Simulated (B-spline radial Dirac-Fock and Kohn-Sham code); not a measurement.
Neutral At. Level of theory: Dirac partial waves in the static Dirac–Fock field with Furness–McCarthy exchange, no polarisation or absorption; calculated with a B-spline radial atomic code.

Before looking at the plot, say what to expect. Its caption: A map of the differential cross section for elastic electron scattering over angle and energy (one row an energy, not to scale).

The deepest dip lies at 1.68 keV and 140° (0.0021 bohr²/sr). Marked minima (at least 40 % below the values at larger angles) show at 100 eV (60° and 140°); 190 eV (50°, 110° and 160°); 200 eV (40°, 110° and 160°); 370 eV (40°, 80°, 120° and 150°); 960 eV (60°, 100° and 150°), and at further energies up to 7.1 keV; above that any minima are shallower. At 90° the cross section goes from 1.6 bohr²/sr at 100 eV to 1.3 × 10⁻⁴ at 160 keV. The model is rough under about 200 eV.

Here it is:

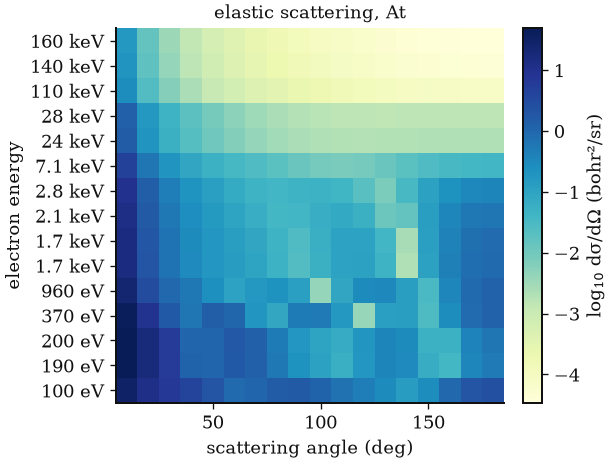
